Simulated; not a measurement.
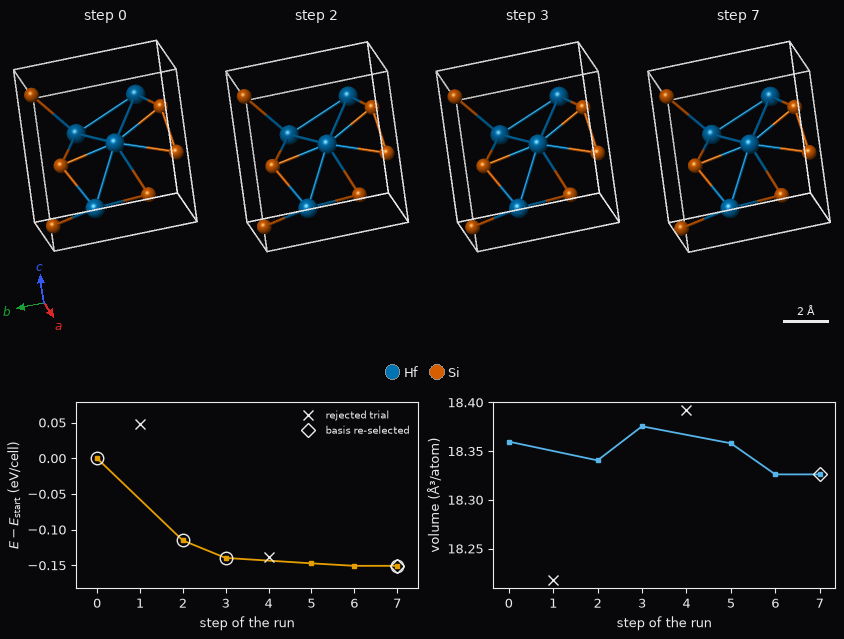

Frames of a relaxation of solid Hf$_{2}$Si$_{3}$ (a generated structure, set up in P1) (coarse preliminary run), marked on the history of the run. Style: ball-and-stick. Shown: the cell of the calculation, from a free direction.

Theory: DFT PBE, scalar-relativistic, plane waves, PAW.

The input:
```yaml
crystal:
  lattice:
    - [3.3456171063, -0.0009655517, -0.0172075811]
    - [1.7053284543, -0.6454315837, 7.1248912457]
    - [0.0483074517, -7.7291522724, 0.4024479754]
  atoms:
    - { symbol: Hf, position: [0.8567502116, 0.2832663815, 0.8621603144] }
    - { symbol: Hf, position: [0.2962513484, 0.4094603974, 0.4620616325] }
    - { symbol: Hf, position: [0.1987835468, 0.5950295672, 0.0506434234] }
    - { symbol: Hf, position: [0.6476366416, 0.701419252, 0.6455886976] }
    - { symbol: Si, position: [0.4587094464, 0.0813268974, 0.6697173837] }
    - { symbol: Si, position: [0.11423241, 0.7793390548, 0.3497354213] }
    - { symbol: Si, position: [0.043291642, 0.9060066311, 0.8237539988] }
    - { symbol: Si, position: [0.5257063702, 0.9322025682, 0.0624698042] }
    - { symbol: Si, position: [0.8563351099, 0.2894517631, 0.2065254482] }
    - { symbol: Si, position: [0.502303273, 0.0224974875, 0.3673438758] }
basis:
  ecutwfc: 420
kpoints:
  mp_grid: { grid: [6, 4, 2] }
hamiltonian:
  xc: pbe
scf:
  occupations: { method: gaussian, width: 0.1 }
  lower_state_search: "off"
output:
  forces: true
  stress: true
  eigenvalues: true
relax:
  adjacent_minimum: "off"
  f_tol: 0.04
  max_steps: 70
  cell: { stress_tol: 0.4 }
```

Run as
```bash
dft run input.yaml --threads 1 --pin off --max-ram 2560MiB --backend cpu --events-out ev --progress --plain --runs-dir out
```

What happens along the run?

Answer. The atom that moves furthest relative to the cell is Si8 (0.29 Å roughly along +b). By element the largest moves are Si 0.29 Å, Hf 0.07 Å. The volume changes by −0.2 %, with a 3.346 → 3.392 Å (+1.4 %), b 7.355 → 7.312 Å (−0.6 %), c 7.740 → 7.675 Å (−0.8 %), α 82.0° → 82.2°, β 89.6° → 90.1°, γ 76.9° → 76.5°. Near-neighbour distances that change, for instance: Hf3–Si8 2.941 → 3.230 Å, Hf3–Si8 (another image) 2.959 → 3.215 Å, Hf1–Si8 3.234 → 2.987 Å, Si8–Si10 2.535 → 2.447 Å. Among the angles between lasting bonds that change: Si6–Si10–Si8 69.4° → 76.4°, Hf2–Si10–Si8 126.9° → 120.2°, Hf4–Si10–Si8 114.1° → 120.1°. The space group stays P1 (No. 1). The energy falls by 0.151 eV per cell of the calculation in 4 accepted moves (7 points after the start). The largest force component goes from 0.49 to 0.032 eV/Å. The pressure goes from −0.46 to 0.01 GPa. The line search rejected the trial steps at points 1, 4 of the run. At 1 point the geometry stayed and the basis and grid were re-selected for the new cell (energy shift of less than 0.05 meV per cell of the calculation at most each time). The run took 2.4 min on 1 thread of AMD EPYC 9R45 96-Core Processor (Zen 5), on a shared host, peak memory 0.63 GiB. From step 0 to 2: Si8 moves most (0.08 Å), volume −0.1 %, energy −0.115 eV per cell of the calculation. From step 2 to 3: Si8 moves most (0.10 Å), volume +0.2 %, energy −24.5 meV per cell of the calculation. From step 3 to 7: Si8 moves most (0.12 Å), volume −0.3 %, energy −11.1 meV per cell of the calculation.

| step | E − E(0), meV/atom | largest force component, eV/Å | pressure, GPa | volume, Å³/atom | note |
| --- | --- | --- | --- | --- | --- |
| 0 | 0.00 | 0.4925 | -0.46 | 18.360 |  |
| 1 | 4.76 | 0.9534 | 1.60 | 18.218 | rejected |
| 2 | -11.50 | 0.2810 | 0.01 | 18.341 |  |
| 3 | -13.95 | 0.1095 | -0.33 | 18.376 |  |
| 4 | -13.78 | 0.1037 | -0.21 | 18.392 | rejected |
| 5 | -14.71 | 0.0589 | -0.19 | 18.358 |  |
| 6 | -15.06 | 0.0321 | 0.01 | 18.326 |  |
| 7 | -15.06 | 0.0321 | 0.01 | 18.326 | same geometry, new basis |

Limits of the set-up: the k-point mesh is coarse for a cell with partly filled bands.
